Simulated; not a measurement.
# Layer-resolved density of states of 1T-GeSe₂ monolayer

The density of states of 1T-GeSe₂ monolayer, projected onto the atoms of each layer (PBE-D3(BJ), 18 × 18 k-points in the plane). Symbols along the top name the layers, the dashed line is the Fermi level. The brightest or darkest 1 % of values share one colour.

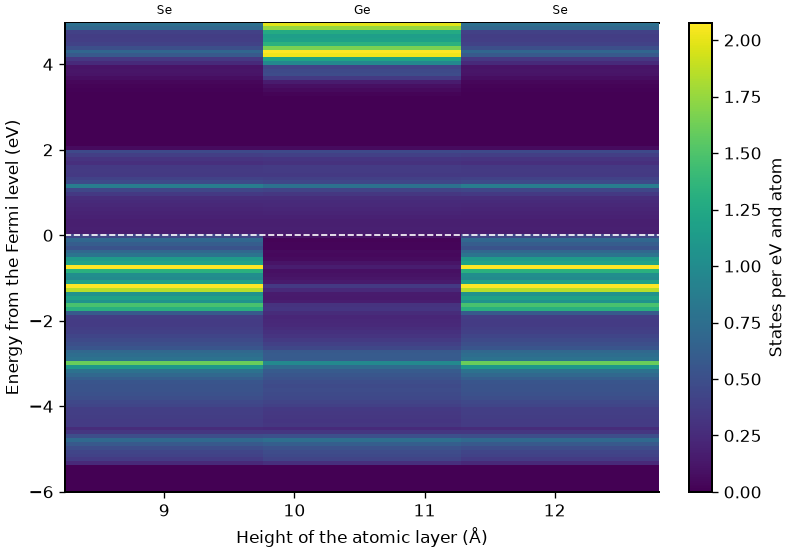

Within 1 eV of the Fermi level the Se layers at 9.0 and 12.0 Å have the most states, 0.59 per eV and atom, and the Ge layer at 10.5 Å the fewest, 0.15. Whether such a sheet can be made isn't tested here.

Values given without a source come from calculations.

Run time: 24 s on 2 threads of Intel Xeon at 2.70GHz, shared host (SCF, bands and DOS, PBE-D3(BJ), GeSe2, 3 atoms, k-mesh 18×18×1, cutoff 420 eV).
